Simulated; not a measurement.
**Re (P6_3/mmc, 2 atoms in the cell) under uniaxial strain along c**

Aim: how do the optical modes of Re (P6_3/mmc, 2 atoms in the cell) shift and split under this strain?

Program: an electronic-structure code. Level of theory: DFT PBEsol, scalar-relativistic, plane waves, PAW; PAW set soft_1. Results are calculated unless marked as measured.

### Step 1. The starting structure

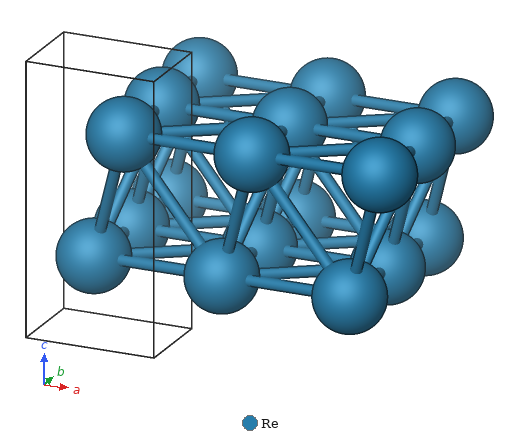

The cell as given, slightly off an axis (rhenium blue). 3×3×1 cells are drawn.

### Step 2. Relaxation

The cell and atoms are relaxed, since residual forces and stress would shift the frequencies.

Input file input.yaml:

```yaml
crystal:
  lattice:
    - [2.7608, 0.0, 0.0]
    - [-1.3804, 2.3909229348, 0.0]
    - [0.0, 0.0, 4.4582]
  atoms:
    - { symbol: Re, position: [0.33333333, 0.66666667, 0.25] }
    - { symbol: Re, position: [0.66666667, 0.33333333, 0.75] }
kpoints:
  mp_grid: { grid: [18, 18, 10] }
hamiltonian:
  xc: pbesol
  pseudopotentials: { kind: paw, paw: { folder: soft_1 }, xc_functional: pbe }
scf:
  occupations: { method: gaussian, width: 0.1 }
output:
  forces: true
  stress: true
  eigenvalues: true
relax:
  adjacent_minimum: "off"
  f_tol: 0.005
  max_steps: 80
  cell: { stress_tol: 0.05 }
```

Run with:

```console
> dft run input.yaml --threads 4 --pin off --max-ram 10240MiB --backend cpu --events-out ev --progress --plain --runs-dir out
```

Numbers of over 12 decimals in the logs are rounded to 6 here.

Output:

```text
Engine: dft, x86_64-unknown-linux-gnu
Pseudopotentials: kind: paw
Pseudopotential: Re, paw, valence charge 15, recommended cutoff 420 eV (normal), soft_1/Re.paw
Functional definition: PBEsol
  exchange = pbesol_x
  correlation = pbesol_c
Crystal: 2 atoms, lattice volume = 29.428 Å³
Basis set: ecut = 420 eV, 573 PW (Γ), exchange–correlation on 40×40×60 points (8 copies of the dense FFT grid, shifted against one another)
Bands: 19, of which v1, the nominal top of the filled ones, is band 15 counted from 1 (14 counted from 0)
Symmetry: 24 space group operations
Space group: P63/mmc (ITA 194), of the structure as read, at distance tolerance 3.1e-5 Å
k-points: 222 of 3240
Non-local potential: Re, projectors of the file, l = 0: 3, l = 1: 2, l = 2: 2, l = 3: 1
PAW form: soft (Blöchl's): semilocal exchange-correlation on the pseudo side does not see the compensation charge
PAW frozen core: Re, regenerated for the run's functional, and the local potential with it (the file was generated under x = pbe(κ = 0.804, μ = 0.219515), c = pbe(β = 0.066725))
PAW one-centre angular grid: Re, 590 points (default); XC on 64 Gauss nodes
Initial density: superposition of atomic densities (chi_scale 0.1, normalization cell)
Initial wavefunctions: pseudopotential atomic-orbital guess
Functional: x = pbesol(κ = 0.804, μ = 0.123457), c = pbesol(β = 0.046)
SCF iter   1: F=—  HF=-21477.182430 eV  |F-HF|=—  |Δ(HF+E_count)|=         —  Δρ=6.25e-2  dr2=1.08e0  ethr=3.10e-3  ⟨swp⟩=4.7  Hψ=16898  notcnv=0
preconditioner: auto → none  [metal: Δε(μ)=0.005 eV  Ē_g=6.409 eV  σ=0.100 eV  W_gap=0.03  n_scr=8 (ndim 8)  ℏωp=25.6 eV  f_vac=0.000  D(μ)=1.54/eV (n_scr^D=22)  sad-step TF]
SCF iter   2: F=—  HF=-21476.889892 eV  |F-HF|=—  |Δ(HF+E_count)|=   2.93e-1  Δρ=3.65e-2  dr2=3.53e-1  ethr=3.10e-3  ⟨swp⟩=2.0  Hψ=6811  notcnv=0  defer=14
SCF iter   3: F=—  HF=-21476.753395 eV  |F-HF|=—  |Δ(HF+E_count)|=   1.36e-1  Δρ=1.75e-3  dr2=3.22e-4  ethr=1.18e-3  ⟨swp⟩=3.0  Hψ=8159  notcnv=0  defer=13
SCF iter   4: F=—  HF=-21476.753747 eV  |F-HF|=—  |Δ(HF+E_count)|=   3.52e-4  Δρ=2.26e-4  dr2=1.48e-5  ethr=1.07e-6  ⟨swp⟩=2.1  Hψ=6191  notcnv=0  defer=13
SCF iter   5: F=—  HF=-21476.753743 eV  |F-HF|=—  |Δ(HF+E_count)|=   3.93e-6  Δρ=3.66e-5  dr2=2.76e-7  ethr=4.92e-8  ⟨swp⟩=2.0  Hψ=5739  notcnv=0  defer=13
SCF iter   6: F=-21476.753743 eV  HF=-21476.753743 eV  |F-HF|=3.53e-9  |Δ(HF+E_count)|=   2.34e-8  Δρ=7.58e-6  dr2=1.14e-8  ethr=3.33e-10  ⟨swp⟩=4.8  Hψ=16210  notcnv=0
SCF 1 converged in 6 iterations: F = -21476.753743 eV  dr2 = 1.14e-8
  greatest PAW one-centre occupation: 0.999 electrons in one spin orbital (limit 2), on the Re atom at site 1 (counted from 0), in its partial waves of l = 0
relax step   1: F+E_penalty+E_count = -21476.75374274 eV  Δ(F+E_penalty+E_count) = +0.000e0 eV  max|allowed force component| = 7.633e-17 eV/Å  Δτ_max = 0.0000 Å  P = -4.135 GPa  Ω = 29.428 Å³  (6 SCF iters, dr2 threshold 1.00e-7 eV, accepted)
Crystal: 2 atoms, lattice volume = 28.323 Å³
Basis set: ecut = 420 eV, 549 PW (Γ), exchange–correlation on 40×40×60 points (8 copies of the dense FFT grid, shifted against one another)
Initial density: handed on by an earlier stage of this run
Initial wavefunctions: those handed on with the density
iter 1 solved again at ethr=5.94e-7 eV; its pass at ethr=3.10e-3 eV (dr2=1.78e-4 eV) is discarded
SCF iter   1: F=—  HF=-21476.730842 eV  |F-HF|=—  |Δ(HF+E_count)|=         —  Δρ=1.31e-3  dr2=1.95e-4  ethr=5.94e-7  ⟨swp⟩=2.2  Hψ=25901  notcnv=0
preconditioner: auto → none  [metal: Δε(μ)=0.003 eV  Ē_g=6.421 eV  σ=0.100 eV  W_gap=0.02  n_scr=8 (ndim 8)  ℏωp=26.1 eV  f_vac=0.000  D(μ)=1.55/eV (n_scr^D=22)]
SCF iter   2: F=—  HF=-21476.731059 eV  |F-HF|=—  |Δ(HF+E_count)|=   2.16e-4  Δρ=6.24e-4  dr2=3.67e-5  ethr=5.94e-7  ⟨swp⟩=1.0  Hψ=4220  notcnv=0
SCF iter   3: F=—  HF=-21476.731138 eV  |F-HF|=—  |Δ(HF+E_count)|=   7.95e-5  Δρ=6.06e-5  dr2=6.63e-7  ethr=1.22e-7  ⟨swp⟩=1.0  Hψ=4220  notcnv=0
iter 4 did not close the SCF: its close was put off for the readings that it lacked (scf_convergence_deferred on its scf_iter line)
SCF iter   4: F=-21476.731138 eV  HF=-21476.731138 eV  |F-HF|=5.16e-9  |Δ(HF+E_count)|=   6.13e-8  Δρ=6.92e-6  dr2=8.04e-9  ethr=2.21e-9  ⟨swp⟩=2.0  Hψ=7108  notcnv=0
iter 5 did not close the SCF: its close was put off for the readings that it lacked (scf_convergence_deferred on its scf_iter line)
SCF iter   5: F=-21476.731138 eV  HF=-21476.731138 eV  |F-HF|=6.18e-11  |Δ(HF+E_count)|=   2.48e-9  Δρ=2.24e-6  dr2=3.17e-10  ethr=2.68e-11  ⟨swp⟩=2.3  Hψ=7099  notcnv=0
SCF iter   6: F=-21476.731138 eV  HF=-21476.731138 eV  |F-HF|=1.09e-11  |Δ(HF+E_count)|=  3.27e-11  Δρ=2.81e-7  dr2=1.17e-11  ethr=1.06e-12  ⟨swp⟩=1.0  Hψ=12693  notcnv=0
SCF 2 converged in 6 iterations: F = -21476.731138 eV  dr2 = 1.17e-11
relax step   2: F+E_penalty+E_count = -21476.73113802 eV  Δ(F+E_penalty+E_count) = +2.260e-2 eV  max|allowed force component| = 5.320e-17 eV/Å  Δτ_max = 0.0000 Å  P = +11.380 GPa  Ω = 28.323 Å³  energy of the carried Pulay correction = +6.092e-4 eV  (6 SCF iters, dr2 threshold 2.00e-7 eV, rejected (line search))
Crystal: 2 atoms, lattice volume = 29.125 Å³
iter 1 solved again at ethr=4.04e-7 eV; its pass at ethr=3.10e-3 eV (dr2=1.21e-4 eV) is discarded
SCF iter   1: F=—  HF=-21476.757878 eV  |F-HF|=—  |Δ(HF+E_count)|=         —  Δρ=9.68e-4  dr2=1.15e-4  ethr=4.04e-7  ⟨swp⟩=2.3  Hψ=25514  notcnv=0
preconditioner: auto → none  [metal: Δε(μ)=0.006 eV  Ē_g=6.201 eV  σ=0.100 eV  W_gap=0.03  n_scr=8 (ndim 8)  ℏωp=25.7 eV  f_vac=0.000  D(μ)=1.61/eV (n_scr^D=22)]
SCF iter   2: F=—  HF=-21476.757993 eV  |F-HF|=—  |Δ(HF+E_count)|=   1.15e-4  Δρ=4.52e-4  dr2=2.02e-5  ethr=3.84e-7  ⟨swp⟩=1.0  Hψ=4219  notcnv=0
SCF iter   3: F=—  HF=-21476.758036 eV  |F-HF|=—  |Δ(HF+E_count)|=   4.29e-5  Δρ=5.74e-5  dr2=6.26e-7  ethr=6.72e-8  ⟨swp⟩=1.0  Hψ=4219  notcnv=0
SCF iter   4: F=—  HF=-21476.758034 eV  |F-HF|=—  |Δ(HF+E_count)|=   1.76e-6  Δρ=5.75e-6  dr2=6.29e-9  ethr=2.09e-9  ⟨swp⟩=2.0  Hψ=7106  notcnv=0
SCF iter   5: F=—  HF=-21476.758034 eV  |F-HF|=—  |Δ(HF+E_count)|=   1.89e-9  Δρ=1.75e-6  dr2=2.15e-10  ethr=2.10e-11  ⟨swp⟩=2.4  Hψ=7168  notcnv=0
SCF iter   6: F=-21476.758034 eV  HF=-21476.758034 eV  |F-HF|=7.28e-12  |Δ(HF+E_count)|=  2.18e-11  Δρ=2.30e-7  dr2=6.28e-12  ethr=1.00e-12  ⟨swp⟩=5.4  Hψ=17705  notcnv=0
SCF 3 converged in 6 iterations: F = -21476.758034 eV  dr2 = 6.28e-12
relax step   3: F+E_penalty+E_count = -21476.75803441 eV  Δ(F+E_penalty+E_count) = -4.292e-3 eV  max|allowed force component| = 9.252e-18 eV/Å  Δτ_max = 0.0000 Å  P = -0.194 GPa  Ω = 29.125 Å³  energy of the carried Pulay correction = +1.646e-4 eV  (6 SCF iters, accepted)
[...]
relax step   4: F+E_penalty+E_count = -21476.75805118 eV  Δ(F+E_penalty+E_count) = -1.677e-5 eV  max|allowed force component| = 6.014e-17 eV/Å  Δτ_max = 0.0000 Å  P = +0.004 GPa  Ω = 29.111 Å³  energy of the carried Pulay correction = +1.727e-4 eV  (6 SCF iters, dr2 threshold 9.69e-8 eV, accepted)
Initial wavefunctions: pseudopotential atomic-orbital guess (no wavefunctions were taken with the density)
iter 1 solved again at ethr=1.06e-8 eV; its pass at ethr=3.10e-3 eV (dr2=3.17e-6 eV) is discarded
SCF iter   1: F=—  HF=-21476.757878 eV  |F-HF|=—  |Δ(HF+E_count)|=         —  Δρ=2.76e-5  dr2=3.42e-8  ethr=1.06e-8  ⟨swp⟩=3.6  Hψ=30138  notcnv=0
SCF iter   2: F=—  HF=-21476.757878 eV  |F-HF|=—  |Δ(HF+E_count)|=   6.99e-7  Δρ=1.29e-5  dr2=6.49e-9  ethr=1.14e-10  ⟨swp⟩=2.7  Hψ=7522  notcnv=0
SCF iter   3: F=—  HF=-21476.757878 eV  |F-HF|=—  |Δ(HF+E_count)|=   1.26e-9  Δρ=1.12e-6  dr2=6.55e-11  ethr=2.16e-11  ⟨swp⟩=3.0  Hψ=7566  notcnv=0
iter 4 did not close the SCF: its close was put off for the readings that it lacked (scf_convergence_deferred on its scf_iter line)
SCF iter   4: F=-21476.757878 eV  HF=-21476.757878 eV  |F-HF|=1.09e-11  |Δ(HF+E_count)|=  5.09e-11  Δρ=2.00e-7  dr2=3.03e-12  ethr=1.00e-12  ⟨swp⟩=1.0  Hψ=4218  notcnv=0
iter 5 did not close the SCF: its close was put off for the readings that it lacked (scf_convergence_deferred on its scf_iter line)
SCF iter   5: F=-21476.757878 eV  HF=-21476.757878 eV  |F-HF|=1.09e-11  |Δ(HF+E_count)|=  7.28e-12  Δρ=9.68e-9  dr2=2.57e-14  ethr=1.00e-12  ⟨swp⟩=1.0  Hψ=4218  notcnv=0
iter 6 did not close the SCF: its close was put off for the readings that it lacked (scf_convergence_deferred on its scf_iter line)
SCF iter   6: F=-21476.757878 eV  HF=-21476.757878 eV  |F-HF|=0.00e0  |Δ(HF+E_count)|=  1.46e-11  Δρ=1.49e-9  dr2=3.14e-16  ethr=1.00e-12  ⟨swp⟩=1.0  Hψ=4218  notcnv=0
iter 7 did not close the SCF: its close was put off for the readings that it lacked (scf_convergence_deferred on its scf_iter line)
SCF iter   7: F=-21476.757878 eV  HF=-21476.757878 eV  |F-HF|=1.09e-11  |Δ(HF+E_count)|=  3.64e-12  Δρ=4.34e-10  dr2=5.14e-17  ethr=1.00e-12  ⟨swp⟩=1.0  Hψ=4218  notcnv=0
SCF iter   8: F=-21476.757878 eV  HF=-21476.757878 eV  |F-HF|=7.28e-12  |Δ(HF+E_count)|=  3.64e-12  Δρ=1.79e-10  dr2=8.02e-18  ethr=1.00e-12  ⟨swp⟩=1.7  Hψ=9635  notcnv=0
SCF 5 converged in 8 iterations: F = -21476.757878 eV  dr2 = 8.02e-18
relax step   5: F+E_penalty+E_count = -21476.75787844 eV  Δ(F+E_penalty+E_count) = +1.727e-4 eV  max|allowed force component| = 4.163e-17 eV/Å  Δτ_max = 0.0000 Å  P = +0.004 GPa  Ω = 29.111 Å³  stress off target by 4.27e-3 GPa  SCF on the basis re-selected at this cell (its energy is not comparable with the rows above)  (8 SCF iters)
basis re-selected at this cell: Δ(F+E_penalty+E_count) = +1.727e-4 eV, ΔP = +0.000 GPa vs the last step (what re-selecting the basis moved, of the pressure what is left beyond the Pulay correction that the steps carried, after the strain that the cell walked since its last selection, with what the two solves' SCF thresholds leave and, on support functions, any second-order correction that the steps lacked; it is no m [...]
SCF converged after 8 iterations
Free energy (F): -21476.757878 eV
Harris-Foulkes:  -21476.757878 eV  (|F-HF|=7.28e-12)
Internal energy: -21476.749819 eV  (E = F + TS)
E sigma→0 (E₀):  -21476.753849 eV
Entropy (-TS):   -0.008059 eV (-4.030 meV/atom)
Fermi energy:    24.143475 eV
--- Per-component energies (eV) ---
  E_band       = -138.000828
  E_kinetic    = 1047.614359
  E_local      = -1530.196399  (includes V_loc(G=0)·N_el)
  E_nonlocal   = 165.147433
  E_hartree    = 533.935981
  E_xc         = -709.155960
  E_vxc        = -580.896645  (∫ρ·V_xc dr)
  E_paw        = -17152.136185  (= ΣΔE_a)
  E_vpaw       = -307.541641  (= ΣTr[D̂ρ^β])
  E_aug_tail   = 0.000102  (compensation charges beyond the density's cutoff)
  E_ewald      = -3832.425804
  E_core_change = 0.466653  (= ΣΔE_core)
  E_smearing   = -0.008059  (= −TS)
  E_closure    = -0.000000  (closes the sum)
  Σ components = -21476.757878   (vs F -21476.757878, Δ=0.00e0)
--- Forces (eV/Å), atoms counted from 1 ---
  atom   1  Re    -0.00000000     0.00000000     0.00000000
  atom   2  Re     0.00000000    -0.00000000    -0.00000000
  max |Σ_I F_I| component: 1.85e-17 eV/Å
--- Stress (GPa, compression-positive) ---
        0.004018       0.000000      -0.000000
       -0.000000       0.004018       0.000000
       -0.000000       0.000000       0.004274
  P = ⅓ Tr σ = 0.0041 GPa (0.041 kbar)
--- Band table (eV; the first three rows and the last of 222) ---
  k-point 0: bands = [... 11 lower, 22.5500, 22.5500, 23.4045, 23.4045, 24.3548, 24.3548, 24.8000, 27.5883]
  k-point 1: bands = [... 11 lower, 22.4881, 22.4881, 23.3267, 23.3267, 24.4500, 24.5292, 24.5292, 27.6047]
  k-point 2: bands = [... 11 lower, 22.3728, 22.3728, 23.1245, 23.1245, 23.6201, 24.9720, 24.9720, 27.6091]
  k-point 221: bands = [... 11 lower, 20.3782, 21.9981, 21.9981, 24.2189, 24.2189, 27.5789, 27.5789, 33.8390]
--- Relaxed structure (4 steps of the walk, 3 accepted, 1 SCFs on fresh bases) ---
  F+E_penalty+E_count = -21476.75787844 eV   max|allowed force component| = 4.163e-17 eV/Å   (the final SCF, on the basis selected at the relaxed cell)
  cell:  # Å, volume = 29.1106 Å³
    - [2.750467, 0, 0]
    - [-1.375234, 2.381974, 0]
    - [0, 0, 4.443324]
  atoms:
    - { symbol: Re, position: [0.333333, 0.666667, 0.25] }
    - { symbol: Re, position: [0.666667, 0.333333, 0.750000] }
```

The job ended after 19 s (4 threads of Intel Xeon at 2.50GHz (Skylake/Cascade Lake), shared host; peak memory 0.44 GiB; 67 s of CPU time).

The steps of the relaxation:

```csv
step,energy less that of the first step (eV),largest force component (eV/Å),pressure (GPa),volume (Å³)
1,0.0000,0.0000,-4.14,29.43
2,0.0226,0.0000,11.38,28.32
3,-0.0043,0.0000,-0.19,29.13
4,-0.0043,0.0000,0.00,29.11
5*,-0.0041,0.0000,0.00,29.11
```

Relaxation steps marked * repeat the geometry before them on a plane-wave basis chosen anew for their cell, so energy and pressure can jump there. Relaxation step 2 was tried and not accepted.

The run keeps the 24 symmetry operations that it works with, so distortions that break them were not tested.

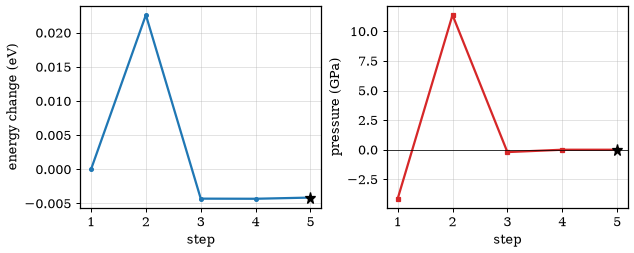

Energy and pressure along the relaxation. Stars mark steps on a basis chosen anew.

```csv
"conventional cell, symmetrised",before,after,change
a (Å),2.761,2.750,-0.4 %
b (Å),2.761,2.750,-0.4 %
c (Å),4.458,4.443,-0.3 %
volume (Å³/atom),14.71,14.56,-1.1 %
```

Final coordinates:

```
Re
1.0
     2.75047    0.00000    0.00000
    -1.37523    2.38197    0.00000
     0.00000    0.00000    4.44332
Re
2
Direct
  0.33333 0.66667 0.25000
  0.66667 0.33333 0.75000
```

Numbers from this step:

```yaml
pressure: 0.004103 GPa
volume_per_atom: 14.56 Å³
gap_on_the_k_mesh: 0 eV
```

In this step the volume went from 14.71 to 14.56 Å³/atom.

### Step 3. Tight relaxation

Phonons need small forces and stress, so the relaxation is finished with tight tolerances on 18×18×12 k points.

Input file input.yaml:

```yaml
crystal:
  lattice:
    - [2.7504670545, 0.0, 0.0]
    - [-1.3752335272, 2.3819743415, 0.0]
    - [0.0, 0.0, 4.4433240936]
  atoms:
    - { symbol: Re, position: [0.3333333333, 0.6666666667, 0.25] }
    - { symbol: Re, position: [0.6666666667, 0.3333333333, 0.75] }
kpoints:
  mp_grid: { grid: [18, 18, 12] }
hamiltonian:
  xc: pbesol
  pseudopotentials: { kind: paw, paw: { folder: soft_1 }, xc_functional: pbe }
scf:
  occupations: { method: methfessel_paxton, width: 0.2 }
output:
  forces: true
  stress: true
  eigenvalues: true
  write_density: true
  write_potential: true
  elf: true
  volumetric_format: npy
relax:
  adjacent_minimum: "off"
  f_tol: 0.001
  max_steps: 60
  cell: { stress_tol: 0.01 }
```

Output:

```text
[...]
Crystal: 2 atoms, lattice volume = 29.111 Å³
Basis set: ecut = 420 eV, 573 PW (Γ), exchange–correlation on 40×40×60 points (8 copies of the dense FFT grid, shifted against one another)
Bands: 19, of which v1, the nominal top of the filled ones, is band 15 counted from 1 (14 counted from 0)
Symmetry: 24 space group operations
[...]
k-points: 259 of 3888
[...]
k-point 258: bands = [... 11 lower, 20.3840, 22.0051, 22.0051, 24.2284, 24.2284, 27.5864, 27.5864, 33.8478]
--- Relaxed structure (3 steps of the walk, 2 accepted, 1 SCFs on fresh bases) ---
[...]
cell:  # Å, volume = 29.1038 Å³
    - [2.750753, -2.887060675262894e-11, 0.0]
    - [-1.375377, 2.382222, 0.0]
    - [0.0, 0.0, 4.441356]
  atoms:
    - { symbol: Re, position: [0.333333, 0.666667, 0.250000] }
    - { symbol: Re, position: [0.666667, 0.333333, 0.750000] }
[key lines of the parts left out:]
SCF converged after 4 iterations
Free energy (F): -21476.753772 eV
Fermi energy:    24.154679 eV
P = ⅓ Tr σ = -0.0046 GPa (-0.046 kbar)
```

Wall time 16 s (4 threads); peak memory 0.46 GiB; 57 s of CPU time.

Little changed from the start: no atom moved by 0.005 Å and no cell edge by 0.1 %.

This step gave:

| Property | Result |
| --- | --- |
| pressure | -0.004579 GPa |
| volume per atom | 14.55 Å³ |

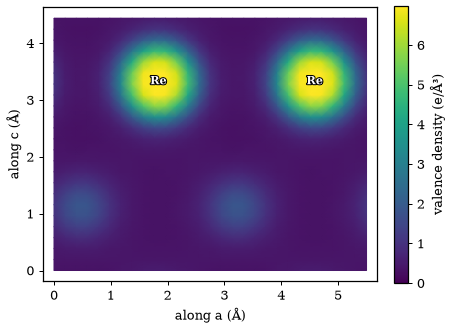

Valence density in the ac plane at fractional y = 0.333, with atoms of Re within 0.2 Å of it. It is the smooth field of the valence electrons, not physical close to the nuclei.

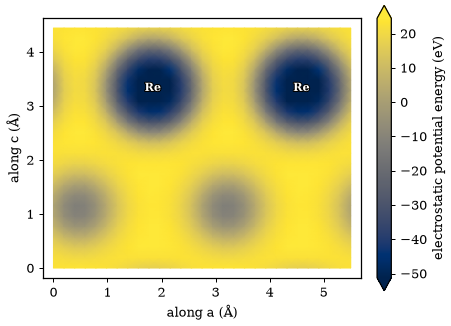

Electrostatic potential energy in the ac plane at fractional y = 0.333, with atoms of Re within 0.2 Å of it. With pseudopotentials it is smooth inside the atoms' cores, unlike the true potential.

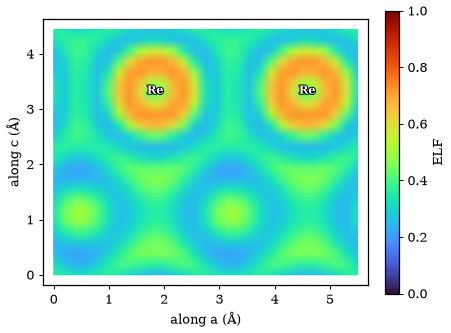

ELF in the ac plane at fractional y = 0.333, with atoms of Re within 0.2 Å of it. It is the smooth field of the valence electrons, not physical close to the nuclei.

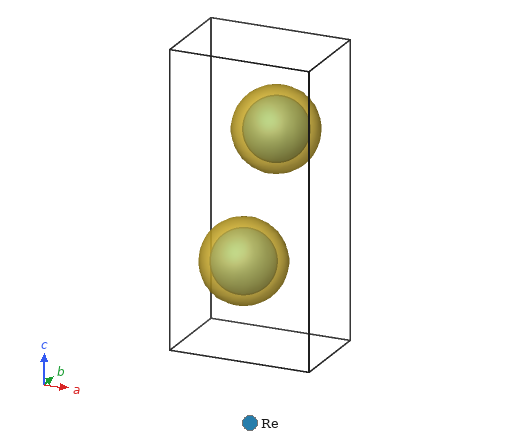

Surface of ELF = 0.65.

The forces vanish by symmetry and the pressure is -0.005 GPa, within the tolerances set. The cell now holds 14.55 Å³/atom.

(Continued in part 2 of 2.)

[Logs are printed without paths, hosts, clocks, repeated set-up lines and the standing remarks that a program may print on its own settings, such as how far it seeks lower states.]

[Hosts, paths, dates, database ids (printed as entryN), source tags and the programs' standing remarks are cut or masked in the printed files.]
